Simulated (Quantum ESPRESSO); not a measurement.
**InGaP2 (invented, CuAu-ordered zincblende type): band edges, effective masses and transport**

Wanted: the gap, valleys, effective masses and constant-relaxation-time transport of InGaP2 (invented, CuAu-ordered zincblende type).

Program: Quantum ESPRESSO 7.5. Level of theory: DFT PBE, scalar-relativistic, plane waves, GBRV ultrasoft pseudopotentials. Results are calculated unless marked as measured.

### Step 1. The structure

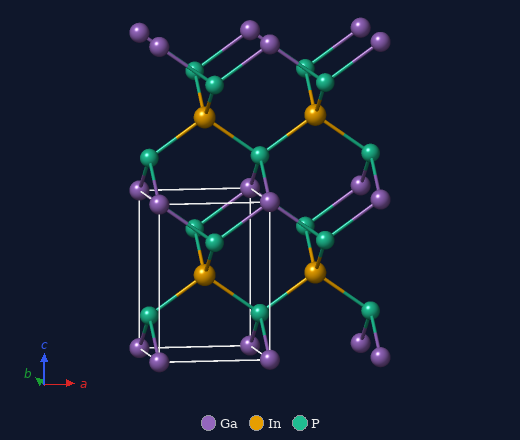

Start, viewed slightly off an axis; gallium purple, indium orange, phosphorus teal. 2×1×2 cells are drawn. Some periodic images of atoms are drawn too.

### Step 2. A first look on a coarse mesh

A cheap first run: it tells metal from semiconductor and sets the mesh and the occupations of what follows.

File probe.in:

```
 &control
    calculation='scf',
    prefix='x',
    outdir='./tmp',
    pseudo_dir='./pseudo',
    tprnfor=.true.,
    tstress=.true.,
    verbosity='high',
 /
 &system
    ibrav=0,
    nat=4,
    ntyp=3,
    ecutwfc=45.0,
    ecutrho=270.0,
    occupations='smearing',
    smearing='gaussian',
    degauss=0.01,
 /
 &electrons
    conv_thr=1.0d-07,
    mixing_beta=0.7,
    electron_maxstep=100,
 /
ATOMIC_SPECIES
 Ga     69.7230  Ga.upf
 In    114.8180  In.upf
 P      30.9738  P.upf
CELL_PARAMETERS angstrom
     3.951840000    0.000000000    0.000000000
     0.000000000    3.951840000    0.000000000
     0.000000000    0.000000000    5.588750000
ATOMIC_POSITIONS crystal
 Ga     0.000000000   0.000000000   0.000000000
 In     0.500000000   0.500000000   0.500000000
 P      0.000000000   0.500000000   0.250000000
 P      0.500000000   0.000000000   0.750000000
K_POINTS automatic
 4 4 4 0 0 0
```

On the command line:

```sh
OMP_NUM_THREADS=1 mpirun -n 4 pw.x -nk 4 -in probe.in > probe.out
```

The program printed:

```text
Program PWSCF v.7.5

     This program is part of the open-source Quantum ESPRESSO suite
     for quantum simulation of materials; please cite
         "P. Giannozzi et al., J. Phys.:Condens. Matter 21 395502 (2009);
         "P. Giannozzi et al., J. Phys.:Condens. Matter 29 465901 (2017);
         "P. Giannozzi et al., J. Chem. Phys. 152 154105 (2020);
     in publications or presentations arising from this work. More details at

     Message from routine setup:
     using ibrav=0 with symmetry is DISCOURAGED, use correct ibrav instead

     G-vector sticks info
     --------------------
     sticks:   dense  smooth     PW     G-vecs:    dense   smooth      PW
     Sum        1201     793    241                44191    24005    4001

     Using Slab Decomposition

     bravais-lattice index     =            0
     lattice parameter (alat)  =       7.4679  a.u.
     unit-cell volume          =     588.9928 (a.u.)^3
     number of atoms/cell      =            4
     number of atomic types    =            3
     number of electrons       =        42.00
     number of Kohn-Sham states=           25
     kinetic-energy cutoff     =      45.0000  Ry
     charge density cutoff     =     270.0000  Ry
     scf convergence threshold =      1.0E-07
     mixing beta               =       0.7000
     number of iterations used =            8  plain     mixing
     Exchange-correlation=  SLA  PW   PBX  PBC
                           (   1   4   3   4   0   0   0)

     celldm(1)=   7.467895  celldm(2)=   0.000000  celldm(3)=   0.000000
     celldm(4)=   0.000000  celldm(5)=   0.000000  celldm(6)=   0.000000

     crystal axes: (cart. coord. in units of alat)
               a(1) = (   1.000000   0.000000   0.000000 )
               a(2) = (   0.000000   1.000000   0.000000 )
               a(3) = (   0.000000   0.000000   1.414215 )

     reciprocal axes: (cart. coord. in units 2 pi/alat)
               b(1) = (  1.000000  0.000000  0.000000 )
               b(2) = (  0.000000  1.000000  0.000000 )
               b(3) = (  0.000000  0.000000  0.707106 )

     PseudoPot. # 1 for Ga read from file:
     ./pseudo/Ga.upf
     Pseudo is Ultrasoft + core correction, Zval = 19.0
     Using radial grid of  871 points,  6 beta functions with:
                l(1) =   0
                l(2) =   0
                l(3) =   1
                l(4) =   1
                l(5) =   2
                l(6) =   2
     Q(r) pseudized with  8 coefficients,  rinner =    1.250   1.250   1.250
                                                       1.250   1.250

     PseudoPot. # 2 for In read from file:
     ./pseudo/In.upf
     Pseudo is Ultrasoft + core correction, Zval = 13.0
     Using radial grid of  889 points,  6 beta functions with:
                l(1) =   0
                l(2) =   0
                l(3) =   1
                l(4) =   1
                l(5) =   2
                l(6) =   2
     Q(r) pseudized with  6 coefficients,  rinner =    1.400   1.400   1.400
                                                       1.400   1.400

     PseudoPot. # 3 for P  read from file:
     ./pseudo/P.upf
     Pseudo is Ultrasoft + core correction, Zval =  5.0
     Using radial grid of  903 points,  6 beta functions with:
                l(1) =   0
                l(2) =   0
                l(3) =   1
                l(4) =   1
                l(5) =   2
                l(6) =   2
     Q(r) pseudized with  8 coefficients,  rinner =    1.300   1.300   1.300
                                                       1.300   1.300

     atomic species   valence    mass     pseudopotential
     Ga               19.00    69.72300     Ga( 1.00)
     In               13.00   114.81800     In( 1.00)
     P                 5.00    30.97380     P ( 1.00)

      8 Sym. Ops. (no inversion) found

                                    s                        frac. trans.

      isym =  1     identity

 cryst.   s( 1) = (     1          0          0      )
                  (     0          1          0      )
                  (     0          0          1      )

 cart.    s( 1) = (  1.0000000  0.0000000  0.0000000 )
                  (  0.0000000  1.0000000  0.0000000 )
                  (  0.0000000  0.0000000  1.0000000 )

      isym =  2     180 deg rotation - cart. axis [0,0,1]

 cryst.   s( 2) = (    -1          0          0      )
                  (     0         -1          0      )
                  (     0          0          1      )

 cart.    s( 2) = ( -1.0000000  0.0000000  0.0000000 )
                  (  0.0000000 -1.0000000  0.0000000 )
                  (  0.0000000  0.0000000  1.0000000 )

      isym =  3     180 deg rotation - cart. axis [1,1,0]

 cryst.   s( 3) = (     0          1          0      )
                  (     1          0          0      )
                  (     0          0         -1      )

 cart.    s( 3) = (  0.0000000  1.0000000  0.0000000 )
                  (  1.0000000  0.0000000  0.0000000 )
                  (  0.0000000  0.0000000 -1.0000000 )

      isym =  4     180 deg rotation - cart. axis [1,-1,0]

 cryst.   s( 4) = (     0         -1          0      )
                  (    -1          0          0      )
                  (     0          0         -1      )

 cart.    s( 4) = (  0.0000000 -1.0000000  0.0000000 )
                  ( -1.0000000  0.0000000  0.0000000 )
                  (  0.0000000  0.0000000 -1.0000000 )

      isym =  5     inv. 180 deg rotation - cart. axis [0,1,0]

 cryst.   s( 5) = (     1          0          0      )
[...]
cart.    s( 5) = (  1.0000000  0.0000000  0.0000000 )
[...]
isym =  6     inv. 180 deg rotation - cart. axis [1,0,0]

 cryst.   s( 6) = (    -1          0          0      )
[...]
cart.    s( 6) = ( -1.0000000  0.0000000  0.0000000 )
[...]
isym =  7     inv.  90 deg rotation - cart. axis [0,0,-1]

 cryst.   s( 7) = (     0          1          0      )
                  (    -1          0          0      )
                  (     0          0         -1      )

 cart.    s( 7) = (  0.0000000 -1.0000000  0.0000000 )
                  (  1.0000000  0.0000000  0.0000000 )
                  (  0.0000000  0.0000000 -1.0000000 )

      isym =  8     inv.  90 deg rotation - cart. axis [0,0,1]

 cryst.   s( 8) = (     0         -1          0      )
                  (     1          0          0      )
                  (     0          0         -1      )

 cart.    s( 8) = (  0.0000000  1.0000000  0.0000000 )
                  ( -1.0000000  0.0000000  0.0000000 )
[...]
12.2935

     occupation numbers
[...]
0.0000

          k = 0.0000-0.5000 0.0000 (  3012 PWs)   bands (ev):

[...]
13.2577

     occupation numbers
[...]
0.0000

          k = 0.0000-0.5000 0.1768 (  3000 PWs)   bands (ev):

[...]
12.6235

     occupation numbers
[...]
0.0000

          k = 0.0000-0.5000-0.3536 (  3004 PWs)   bands (ev):

[...]
occupation numbers
[...]
k = 0.2500 0.2500 0.0000 (  2971 PWs)   bands (ev):

[...]
occupation numbers
[...]
k = 0.2500 0.2500 0.1768 (  3009 PWs)   bands (ev):

[...]
occupation numbers
[...]
k = 0.2500 0.2500-0.3536 (  3012 PWs)   bands (ev):

[...]
occupation numbers
[...]
k = 0.2500-0.5000 0.0000 (  3004 PWs)   bands (ev):

[...]
occupation numbers
[...]
k = 0.2500-0.5000 0.1768 (  2996 PWs)   bands (ev):

[...]
occupation numbers
[...]
k = 0.2500-0.5000-0.3536 (  3028 PWs)   bands (ev):

[...]
12.1770

     occupation numbers
[...]
0.0000

          k =-0.5000-0.5000 0.0000 (  3048 PWs)   bands (ev):

[...]
10.2481

     occupation numbers
[...]
0.0000

          k =-0.5000-0.5000 0.1768 (  3028 PWs)   bands (ev):

[...]
11.3066

     occupation numbers
[...]
1.0000   1.0000   1.0000   1.0000   1.0000   1.0000   1.0000   1.0000
     1.0000   1.0000   1.0000   1.0000   1.0000   0.0000   0.0000   0.0000
     0.0000

          k =-0.5000-0.5000-0.3536 (  2960 PWs)   bands (ev):

   -86.2555 -86.2484 -86.2484  -6.7649  -6.7649  -6.6155  -6.6029  -6.5889
    -6.5654  -6.5654  -6.3962  -6.3800  -6.3000  -1.4401  -1.4401   1.4277
     1.8199   4.4494   4.4638   4.5201   4.5201  11.9990  12.3277  12.3277
    13.7679

     occupation numbers
     1.0000   1.0000   1.0000   1.0000   1.0000   1.0000   1.0000   1.0000
     1.0000   1.0000   1.0000   1.0000   1.0000   1.0000   1.0000   1.0000
     1.0000   1.0000   1.0000   1.0000   1.0000   0.0000   0.0000   0.0000
     0.0000

     the Fermi energy is     8.5062 ev

!    total energy              =    -579.91570562 Ry
     estimated scf accuracy    <       0.00000002 Ry
     smearing contrib. (-TS)   =      -0.00000000 Ry
     internal energy E=F+TS    =    -579.91570562 Ry

     The total energy is F=E-TS. E is the sum of the following terms:
     one-electron contribution =    -461.46938951 Ry
     hartree contribution      =     252.02305522 Ry
     xc contribution           =     -98.35090646 Ry
     ewald contribution        =    -272.11846487 Ry

     convergence has been achieved in  17 iterations

     Forces acting on atoms (cartesian axes, Ry/au):

     atom    1 type  1   force =     0.00000000    0.00000000    0.00000000
     atom    2 type  2   force =     0.00000000    0.00000000    0.00000000
     atom    3 type  3   force =     0.00000000    0.00000000   -0.06980523
     atom    4 type  3   force =     0.00000000    0.00000000    0.06980523
     The non-local contrib.  to forces
     atom    1 type  1   force =     0.00000000    0.00000000    0.00000000
     atom    2 type  2   force =     0.00000000    0.00000000    0.00000000
     atom    3 type  3   force =     0.00000000    0.00000000   -0.05948404
     atom    4 type  3   force =     0.00000000    0.00000000    0.05948404
     The ionic contribution  to forces
     atom    1 type  1   force =     0.00000000   -0.00000000   -0.00000000
     atom    2 type  2   force =    -0.00000000   -0.00000000    0.00000000
     atom    3 type  3   force =     0.00000000    0.00000000    2.53756880
     atom    4 type  3   force =    -0.00000000   -0.00000000   -2.53756880
     The local contribution  to forces
     atom    1 type  1   force =     0.00000000    0.00000000    0.00000000
     atom    2 type  2   force =     0.00000000    0.00000000    0.00000000
     atom    3 type  3   force =     0.00000000   -0.00000000   -2.55153729
     atom    4 type  3   force =    -0.00000000   -0.00000000    2.55153729
     The core correction contribution to forces
[...]
The Hubbard contrib.    to forces
     atom    1 type  1   force =     0.00000000    0.00000000    0.00000000
     atom    2 type  2   force =     0.00000000    0.00000000    0.00000000
     atom    3 type  3   force =     0.00000000    0.00000000    0.00000000
     atom    4 type  3   force =     0.00000000    0.00000000    0.00000000
     The SCF correction term to forces
     atom    1 type  1   force =     0.00000000    0.00000000   -0.00000000
     atom    2 type  2   force =     0.00000000   -0.00000000    0.00000000
     atom    3 type  3   force =     0.00000000    0.00000000   -0.00010315
     atom    4 type  3   force =     0.00000000   -0.00000000    0.00010315

     Total force =     0.098720     Total SCF correction =     0.000146

     Computing stress (Cartesian axis) and pressure

          total   stress  (Ry/bohr**3)                   (kbar)     P=       67.13
   0.00047712   0.00000000   0.00000000           70.19        0.00        0.00
   0.00000000   0.00047712   0.00000000            0.00       70.19        0.00
   0.00000000   0.00000000   0.00041479            0.00        0.00       61.02

     kinetic stress (kbar)  11578.63     -0.00      0.00
                               -0.00  11578.63      0.00
                                0.00      0.00  11562.56

     local   stress (kbar)  -7557.19      0.00      0.00
                                0.00  -7557.19      0.00
                                0.00      0.00  -5005.48

     nonloc. stress (kbar)   2700.21     -0.00      0.00
                               -0.00   2700.21      0.00
                                0.00      0.00   2689.34

     hartree stress (kbar)  21426.04     -0.00     -0.00
                               -0.00  21426.04      0.00
                               -0.00      0.00  20092.44

     exc-cor stress (kbar)   2582.07      0.00     -0.00
                                0.00   2582.07     -0.00
                               -0.00     -0.00   2581.77

     corecor stress (kbar)  -8405.29      0.00      0.00
                                0.00  -8405.29     -0.00
                                0.00     -0.00  -8404.68

     ewald   stress (kbar) -22254.29     -0.00      0.00
                               -0.00 -22254.29      0.00
                                0.00      0.00 -23454.92

     hubbard stress (kbar)      0.00      0.00      0.00
                                0.00      0.00      0.00
                                0.00      0.00      0.00

     DFT-D   stress (kbar)      0.00      0.00      0.00
[...]
XDM     stress (kbar)      0.00      0.00      0.00
[...]
dft-nl  stress (kbar)      0.00      0.00      0.00
                                0.00      0.00      0.00
                                0.00      0.00      0.00

     TS-vdW  stress (kbar)      0.00      0.00      0.00
                                0.00      0.00      0.00
                                0.00      0.00      0.00

     MDB     stress (kbar)      0.00      0.00      0.00
                                0.00      0.00      0.00
                                0.00      0.00      0.00

     3D-RISM stress (kbar)      0.00      0.00      0.00
                                0.00      0.00      0.00
                                0.00      0.00      0.00

     Writing all to output data dir ./tmp/x.save/ :
     XML data file, charge density, pseudopotentials, collected wavefunctions

   JOB DONE.
```

Run time: 16 s. Hardware: 4 MPI ranks of Arm Neoverse V1, shared host; peak memory 0.11 GiB; 61 s of CPU time.

A gap read on the k-mesh alone can miss the band edges.

Numbers from this step:

```
free energy                  : -7890.1551 eV
energy per atom              : -1972.5388 eV
volume per atom              : 21.82 Å³
pressure                     : 6.713 GPa
gap on the ground-state mesh : 1.198 eV
```

Force by atom:

```csv
atom,x (eV/Å),y (eV/Å),z (eV/Å),size
Ga1,0.00,0.00,0.00,0.00
In2,0.00,0.00,0.00,0.00
P3,0.00,0.00,-1.79,1.79
P4,0.00,0.00,1.79,1.79
```

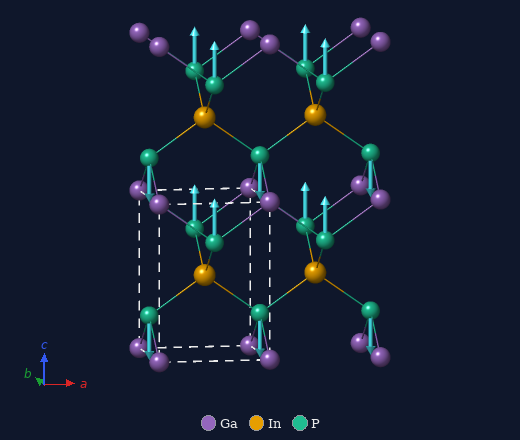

Force as arrows, the longest 1.79 eV/Å. 2×1×2 cells are drawn. Some periodic images of atoms are drawn too.

The cell starts compressed (6.7 GPa), and the mesh shows a gap of 1.20 eV.

(Continued in part 2 of 7.)

[Launcher and loader lines and one remark on files are left out of these logs.]

[Logs are printed without paths, hosts, clocks, repeated set-up lines and the standing remarks that a program may print on its own settings, such as how far it seeks lower states.]

[Hosts, paths, dates, database ids (printed as entryN), source tags and the programs' standing remarks are cut or masked in the printed files.]
